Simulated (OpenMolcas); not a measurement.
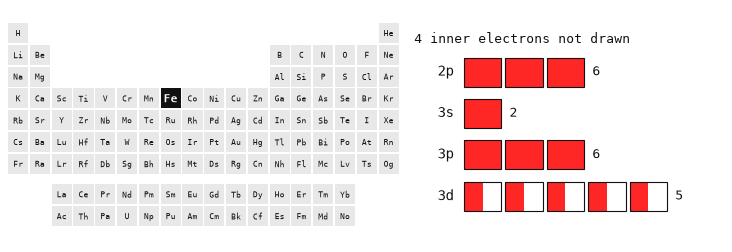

Figure 1. Left, the place of iron in the periodic table; right, the outer shells of the leading configuration of the lowest level: a box for each of the 2l + 1 orbitals, shaded by the share of the shell that is filled, with the electron count at the right.

# Multiconfigurational calculation for Fe³⁺ complex (part 1 of 2)

- system: Fe³⁺ with 6 ligands (Cl; octahedron, 2.619 Å), embedded in Cs2NaYCl6 by model potentials and point charges, whose field is part of the energies.
- method: state-averaged CASSCF, active space 5 electrons in the shell 3d, basis ANO-RCC-VTZP on the metal and ANO-RCC-VDZP on the ligands, DKH2 scalar Hamiltonian, spin-orbit coupling by RASSI with atomic mean-field integrals (OpenMolcas)

**Input**
```
&GATEWAY
Basis set
Fe.ANO-RCC-VTZP.
Fe1 0.0 0.0 0.0 Angstrom
End of basis
Basis set
Cl.ANO-RCC-VDZP.
L1 2.619000 0.000000 0.000000 Angstrom
L2 0.000000 2.619000 0.000000 Angstrom
L3 0.000000 0.000000 2.619000 Angstrom
End of basis
Basis set
Na.EMB-AIMP.Al-Abdalla.7s4p.1s1p.ECP.Cs2NaYCl6.
PseudoCharge
* 3 symmetry-unique lattice sites within 7.6 angstrom
End of basis
Basis set
Cs.EMB-AIMP.Al-Abdalla.0s.0s.ECP.Cs2NaYCl6.
PseudoCharge
* 4 symmetry-unique lattice sites within 7.6 angstrom
End of basis
Basis set
Cl.EMB-AIMP.Al-Abdalla.0s.0s.ECP.Cs2NaYCl6.
PseudoCharge
* 12 symmetry-unique lattice sites within 7.6 angstrom
End of basis
Basis set
Y.EMB-AIMP.Al-Abdalla.0s.0s.ECP.Cs2NaYCl6.
PseudoCharge
* 6 symmetry-unique lattice sites within 7.6 angstrom
End of basis
Symmetry
XYZ
AngMom=0.0 0.0 0.0
AMFI
RICD
XField
1564 Angstrom 0
* Evjen-weighted lattice charges
&SEWARD
&RASSCF
FileOrb=start.orb
Symmetry=1
Spin=6
nActEl=5 0 0
Inactive=30 33
Ras2=5 0
CIRoot=1 1 1
SDav=1
CIMx=300
Iter=150 100
PrWF=0.3
OrbListing=Nothing
MaxOrb=0
LevShft=1.0
>>> COPY $Project.JobIph JOB001
&RASSCF
FileOrb=start.orb
Symmetry=1
Spin=4
nActEl=5 0 0
Inactive=30 33
Ras2=5 0
CIRoot=24 24 1
SDav=24
CIMx=300
Iter=150 100
PrWF=0.3
OrbListing=Nothing
MaxOrb=0
LevShft=1.0
>>> COPY $Project.JobIph JOB002
&RASSCF
FileOrb=start.orb
Symmetry=1
Spin=2
nActEl=5 0 0
Inactive=30 33
Ras2=5 0
CIRoot=75 75 1
SDav=75
CIMx=300
Iter=150 100
PrWF=0.3
OrbListing=Nothing
MaxOrb=0
LevShft=1.0
>>> COPY $Project.JobIph JOB003
&RASSI
NrOfJobIphs=3 1 24 75
1
1 2 3 4 5 6 7 8 9 10 11 12 13 14 15 16 17 18 19 20 21 22 23 24
1 2 3 4 5 6 7 8 9 10 11 12 13 14 15 16 17 18 19 20 21 22 23 24 25 26 27
28 29 30 31 32 33 34 35 36 37 38 39 40 41 42 43 44 45 46 47 48 49 50 51
52 53 54 55 56 57 58 59 60 61 62 63 64 65 66 67 68 69 70 71 72 73 74 75
IphNames
JOB001
JOB002
JOB003
EJob
SpinOrbit
DIPRint=1.0
SOCoupling=1000.0
Subsets=2
Property=9
'ANGMOM' 1 'ANGMOM' 2 'ANGMOM' 3 'MLTPL  1' 1 'MLTPL  1' 2 'MLTPL  1' 3
'AMFI' 1 'AMFI' 2 'AMFI' 3
SOProperty=3
'ANGMOM' 1 'ANGMOM' 2 'ANGMOM' 3
```

The file start.orb holds starting orbitals from an earlier step. A driver script formed the levels outside the program, from RASSI's spin-orbit matrix and the active-space energies, averaged over the components of each term or state.

Hardware: 1 thread of Arm Neoverse V2, 24 GiB of memory available, shared host.

Command:
```bash
OMP_NUM_THREADS=1 MOLCAS_MEM=2457 MOLCAS_PROJECT=a pymolcas a.inp > a.log  # once for each step of the input, in one work folder
```

**Output (extracts)**
```
--- SEWARD ---
Basis set label: FE.ANO-RCC...6S5P3D2F1G.

      Electronic valence basis set:
      ------------------
      Associated Effective Charge  26.000000 au
      Associated Actual Charge     26.000000 au
      Nuclear Model: Point charge

      Shell  nPrim  nBasis  Cartesian Spherical Contaminant
         s      21       6        X
         p      15       5        X
         d      10       3                 X
         f       6       2                 X
         g       4       1                 X
                  Relativistic Douglas-Kroll-Hess integrals:
                    - DKH order of Hamiltonian: 2
                    - DKH order of Properties : 0
                  Atomic mean-field integrals
--- RASSCF ---
Wave function specifications:
      -----------------------------

      Number of closed shell electrons         126
      Number of electrons in active shells       5
      Max number of holes in RAS1 space          0
      Max nr of electrons in RAS3 space          0
      Number of inactive orbitals               63
      Number of active orbitals                  5
      Number of secondary orbitals             123
      Spin quantum number                      2.5
      State symmetry                             1
Orbital specifications:
      -----------------------

      Symmetry species                           1   2
                                                ag  au
      Frozen orbitals                            0   0
      Inactive orbitals                         30  33
      Active orbitals                            5   0
      RAS1 orbitals                              0   0
      RAS2 orbitals                              5   0
      RAS3 orbitals                              0   0
      Secondary orbitals                        61  62
      Deleted orbitals                           0   0
      Number of basis functions                 96  95
      Number of CSFs                             1
      Number of root(s) required                 1
      Iter CI   SX   CI       RASSCF       Energy    max ROT     max BLB   max BLB  Level Ln srch  Step   QN
          iter iter root      energy       change     param      element    value   shift minimum  type update
 Nr of preliminary CI iterations:   1
      Total energies have been shifted. Add                -4000.00 au
        1   1   12    1   -37.17816858    0.00E+00  -9.07E-02   33  39 1  3.43E-01*  1.64   0.00    SX    NO
        2   1   12    1   -37.71076075   -5.33E-01* -4.98E-02   11  34 2  1.70E-01*  1.30   0.00    SX    NO
        3   1   12    1   -37.87393659   -1.63E-01* -3.94E-02   11  34 2  1.05E-01*  1.17   0.00    SX    NO
        4   1   12    1   -37.92651333   -5.26E-02* -2.54E-02   11  34 2  6.17E-02*  1.09   0.00    SX    NO
        5   1   12    1   -37.94416746   -1.77E-02* -2.74E-02   33  36 2  3.63E-02*  1.05   2.26    LS   YES
        6   1   12    1   -37.95223492   -8.07E-03*  7.97E-03    8  36 1  1.14E-02*  1.00   1.17    QN   YES
        7   1   11    1   -37.95452918   -2.29E-03*  6.15E-03    5  45 2 -7.54E-03*  1.00   1.81    LS   YES
        8   1   11    1   -37.95509984   -5.71E-04*  2.36E-03    4  44 2 -1.08E-02*  1.00   1.05    QN   YES
        9   1   10    1   -37.95552093   -4.21E-04*  2.57E-03   30  82 1  2.82E-03*  1.00   1.55    QN   YES
       10   1   10    1   -37.95567520   -1.54E-04* -1.28E-03    4  44 2  1.65E-03*  1.00   1.32    QN   YES
       11   1    9    1   -37.95570878   -3.36E-05* -6.80E-04    4  44 2  1.30E-03*  1.00   1.40    QN   YES
       12   1    8    1   -37.95571654   -7.76E-06* -2.16E-04   11  44 2 -3.18E-04*  1.00   1.27    QN   YES
       13   1    8    1   -37.95571770   -1.16E-06*  8.88E-05   33  46 2 -1.21E-04*  1.00   1.33    QN   YES
       14   1    7    1   -37.95571790   -2.03E-07*  2.82E-05    6  46 2 -8.14E-05   1.00   1.26    QN   YES
       15   1    6    1   -37.95571793   -2.68E-08*  9.86E-06    6  36 2  1.99E-05   1.00   1.28    QN   YES
       16   1    5    1   -37.95571793   -2.77E-09   1.48E-05    9  57 2 -6.00E-06   1.00   2.50    LS   YES
      Convergence after 16 iterations
       17   1    5    1   -37.95571793    3.63E-09   1.48E-05    6  46 2  2.96E-05   1.00   2.50    LS   YES
      Natural orbitals and occupation numbers for root  1
      sym 1:   1.000000   1.000000   1.000000   1.000000   1.000000
::    RASSCF root number  1 Total energy:  -4037.95571793
--- RASSCF ---
Wave function specifications:
      -----------------------------

      Number of closed shell electrons         126
      Number of electrons in active shells       5
      Max number of holes in RAS1 space          0
      Max nr of electrons in RAS3 space          0
      Number of inactive orbitals               63
      Number of active orbitals                  5
      Number of secondary orbitals             123
      Spin quantum number                      1.5
      State symmetry                             1
Orbital specifications:
      -----------------------

      Symmetry species                           1   2
                                                ag  au
      Frozen orbitals                            0   0
      Inactive orbitals                         30  33
      Active orbitals                            5   0
      RAS1 orbitals                              0   0
      RAS2 orbitals                              5   0
      RAS3 orbitals                              0   0
      Secondary orbitals                        61  62
      Deleted orbitals                           0   0
      Number of basis functions                 96  95
      Number of CSFs                            24
      Number of root(s) required                24
      Iter CI   SX   CI       RASSCF       Energy    max ROT     max BLB   max BLB  Level Ln srch  Step   QN
          iter iter root      energy       change     param      element    value   shift minimum  type update
 Nr of preliminary CI iterations:   1
      Total energies have been shifted. Add                -4000.00 au
        1   1   10    0   -37.75272375    0.00E+00  -1.42E-02   31  37 1 -2.45E-02*  1.01   0.00    SX    NO
        2   1   10    0   -37.75534321   -2.62E-03* -1.30E-02   23  35 1 -1.40E-02*  1.02   0.00    SX    NO
        3   1   10    0   -37.75638804   -1.04E-03* -9.04E-03   23  35 1 -9.73E-03*  1.01   0.00    SX    NO
        4   1   10    0   -37.75690589   -5.18E-04* -7.00E-03   23  35 1 -7.54E-03*  1.01   0.00    SX    NO
        5   1    9    0   -37.75718350   -2.78E-04* -1.01E-02   24  33 1  5.62E-03*  1.01   2.50    LS   YES
        6   1    9    0   -37.75743919   -2.56E-04* -9.49E-03   24  33 1  2.79E-03*  1.01   1.96    LS   YES
        7   1    9    0   -37.75752047   -8.13E-05* -1.08E-03   19  46 2  3.37E-03*  1.00   1.03    QN   YES
        8   1    9    0   -37.75754237   -2.19E-05* -1.49E-03   22  36 1 -1.72E-03*  1.00   1.55    QN   YES
        9   1    8    0   -37.75755564   -1.33E-05*  5.24E-04   19  46 2 -7.95E-04*  1.00   1.32    QN   YES
       10   1    8    0   -37.75755759   -1.95E-06*  2.54E-04   19  46 2 -3.09E-04*  1.00   1.27    QN   YES
       11   1    7    0   -37.75755796   -3.72E-07*  1.43E-04   27  36 2  1.10E-04*  1.00   1.56    LS   YES
       12   1    7    0   -37.75755801   -5.19E-08* -4.64E-05   19  46 2  1.21E-04*  1.00   0.95    QN   YES
       13   1    7    0   -37.75755808   -7.25E-08* -3.46E-05   19  46 2  6.40E-05   1.00   1.75    LS   YES
       14   1    7    0   -37.75755810   -1.61E-08* -3.34E-05   19  36 2 -2.66E-05   1.00   0.99    QN   YES
       15   1    6    0   -37.75755811   -7.03E-09  -5.00E-05   22  36 1  1.66E-05   1.00   2.50    LS   YES
      Convergence after 15 iterations
       16   1    6    0   -37.75755811   -3.18E-09  -5.00E-05   22  36 1  2.94E-05   1.00   2.50    LS   YES
      Natural orbitals and occupation numbers for root  1
      sym 1:   1.872118   1.000280   0.997687   1.002050   0.127865
      Natural orbitals and occupation numbers for root  2
      sym 1:   1.001974   1.872139   1.000258   0.127846   0.997783
      Natural orbitals and occupation numbers for root  3
      sym 1:   1.872147   1.000249   0.127838   1.001940   0.997826
::    RASSCF root number  1 Total energy:  -4037.81599518
::    RASSCF root number  2 Total energy:  -4037.81599518
::    RASSCF root number  3 Total energy:  -4037.81599518
::    RASSCF root number  4 Total energy:  -4037.80174207
::    RASSCF root number  5 Total energy:  -4037.80087391
::    RASSCF root number  6 Total energy:  -4037.80087391
::    RASSCF root number  7 Total energy:  -4037.80087391
::    RASSCF root number  8 Total energy:  -4037.80016045
::    RASSCF root number  9 Total energy:  -4037.80016045
::    RASSCF root number 10 Total energy:  -4037.76478112
::    RASSCF root number 11 Total energy:  -4037.76478112
::    RASSCF root number 12 Total energy:  -4037.76478112
::    RASSCF root number 13 Total energy:  -4037.76364754
::    RASSCF root number 14 Total energy:  -4037.76364754
::    RASSCF root number 15 Total energy:  -4037.75780947
::    RASSCF root number 16 Total energy:  -4037.75780947
::    RASSCF root number 17 Total energy:  -4037.75780947
::    RASSCF root number 18 Total energy:  -4037.70895897
::    RASSCF root number 19 Total energy:  -4037.68775887
::    RASSCF root number 20 Total energy:  -4037.68775887
::    RASSCF root number 21 Total energy:  -4037.68775887
::    RASSCF root number 22 Total energy:  -4037.68714064
::    RASSCF root number 23 Total energy:  -4037.68714064
::    RASSCF root number 24 Total energy:  -4037.68714064
--- RASSCF ---
Wave function specifications:
      -----------------------------

      Number of closed shell electrons         126
      Number of electrons in active shells       5
      Max number of holes in RAS1 space          0
      Max nr of electrons in RAS3 space          0
      Number of inactive orbitals               63
      Number of active orbitals                  5
      Number of secondary orbitals             123
      Spin quantum number                      0.5
      State symmetry                             1
Orbital specifications:
      -----------------------

      Symmetry species                           1   2
                                                ag  au
      Frozen orbitals                            0   0
      Inactive orbitals                         30  33
      Active orbitals                            5   0
      RAS1 orbitals                              0   0
      RAS2 orbitals                              5   0
      RAS3 orbitals                              0   0
      Secondary orbitals                        61  62
      Deleted orbitals                           0   0
      Number of basis functions                 96  95
      Number of CSFs                            75
      Number of root(s) required                75
      Iter CI   SX   CI       RASSCF       Energy    max ROT     max BLB   max BLB  Level Ln srch  Step   QN
          iter iter root      energy       change     param      element    value   shift minimum  type update
 Nr of preliminary CI iterations:   1
      Total energies have been shifted. Add                -4000.00 au
        1   1   10    0   -37.64188587    0.00E+00  -8.65E-03   32  38 1 -1.29E-02*  1.00   0.00    SX    NO
        2   1   10    0   -37.64299364   -1.11E-03*  7.87E-03   23  35 1 -8.53E-03*  1.00   0.00    SX    NO
        3   1   10    0   -37.64349642   -5.03E-04* -5.47E-03   23  35 1 -5.91E-03*  1.00   0.00    SX    NO
        4   1    9    0   -37.64376123   -2.65E-04* -4.31E-03   23  35 1 -4.67E-03*  1.00   0.00    SX    NO
        5   1    9    0   -37.64390888   -1.48E-04* -6.31E-03   23  35 1 -3.49E-03*  0.99   2.50    LS   YES
        6   1    9    0   -37.64404974   -1.41E-04* -6.56E-03   22  36 1 -2.06E-03*  0.99   2.07    LS   YES
        7   1    9    0   -37.64410087   -5.11E-05*  7.38E-04   21  46 2  2.34E-03*  0.99   1.03    QN   YES
        8   1    9    0   -37.64411136   -1.05E-05*  9.24E-04   22  36 1 -1.32E-03*  0.99   1.40    QN   YES
        9   1    8    0   -37.64411737   -6.01E-06*  3.81E-04   21  46 2 -5.42E-04*  0.99   1.41    LS   YES
       10   1    8    0   -37.64411794   -5.68E-07*  1.19E-04   21  46 2 -6.58E-04*  0.99   1.01    QN   YES
       11   1    7    0   -37.64411845   -5.11E-07*  7.71E-05   21  46 2 -1.73E-04*  0.99   1.65    LS   YES
       12   1    7    0   -37.64411854   -9.10E-08*  6.65E-05   21  46 2  1.41E-04*  0.99   1.00    QN   YES
       13   1    7    0   -37.64411863   -9.15E-08* -6.44E-05   21  46 2  7.36E-05   0.99   1.97    LS   YES
       14   1    7    0   -37.64411866   -2.83E-08*  2.56E-05   32  44 1 -2.70E-05   0.99   0.99    QN   YES
       15   1    6    0   -37.64411867   -1.01E-08*  3.84E-05   22  36 1  1.44E-05   0.99   2.50    LS   YES
       16   1    6    0   -37.64411867   -3.68E-09   8.55E-06   22  36 1  2.34E-05   0.99   0.76    QN   YES
      Convergence after 16 iterations
       17   1    6    0   -37.64411868   -2.21E-09   8.55E-06   22  36 1  1.49E-05   0.99   0.76    QN   YES
      Natural orbitals and occupation numbers for root  1
      sym 1:   1.027035   1.779730   0.184217   1.805339   0.203678
      Natural orbitals and occupation numbers for root  2
      sym 1:   1.773703   1.039678   0.233568   1.788583   0.164468
      Natural orbitals and occupation numbers for root  3
      sym 1:   1.812496   1.807232   0.181071   1.004581   0.194619
::    RASSCF root number  1 Total energy:  -4037.75496268
::    RASSCF root number  2 Total energy:  -4037.75496268
::    RASSCF root number  3 Total energy:  -4037.75496268
::    RASSCF root number  4 Total energy:  -4037.74706203
::    RASSCF root number  5 Total energy:  -4037.74706203
::    RASSCF root number  6 Total energy:  -4037.74706203
::    RASSCF root number  7 Total energy:  -4037.74368421
::    RASSCF root number  8 Total energy:  -4037.73863864
::    RASSCF root number  9 Total energy:  -4037.73863864
::    RASSCF root number 10 Total energy:  -4037.73863864
::    RASSCF root number 11 Total energy:  -4037.73755030
::    RASSCF root number 12 Total energy:  -4037.73447764
::    RASSCF root number 13 Total energy:  -4037.73447764
::    RASSCF root number 14 Total energy:  -4037.71976154
::    RASSCF root number 15 Total energy:  -4037.71976154
::    RASSCF root number 16 Total energy:  -4037.71976154
::    RASSCF root number 17 Total energy:  -4037.71079143
::    RASSCF root number 18 Total energy:  -4037.71079143
::    RASSCF root number 19 Total energy:  -4037.70559578
::    RASSCF root number 20 Total energy:  -4037.70559578
::    RASSCF root number 21 Total energy:  -4037.70559578
::    RASSCF root number 22 Total energy:  -4037.69586689
::    RASSCF root number 23 Total energy:  -4037.69586689
::    RASSCF root number 24 Total energy:  -4037.69586689
::    RASSCF root number 25 Total energy:  -4037.68912413
::    RASSCF root number 26 Total energy:  -4037.68912413
::    RASSCF root number 27 Total energy:  -4037.68912413
::    RASSCF root number 28 Total energy:  -4037.68765687
::    RASSCF root number 29 Total energy:  -4037.68628023
::    RASSCF root number 30 Total energy:  -4037.68628023
```

(Continued in part 2.) Outcome of the run: converged.

Run time: the OpenMolcas run behind this (15 atoms in its input) took 79 s of wall time on one thread of Arm Neoverse V2. The machine was shared with other jobs.
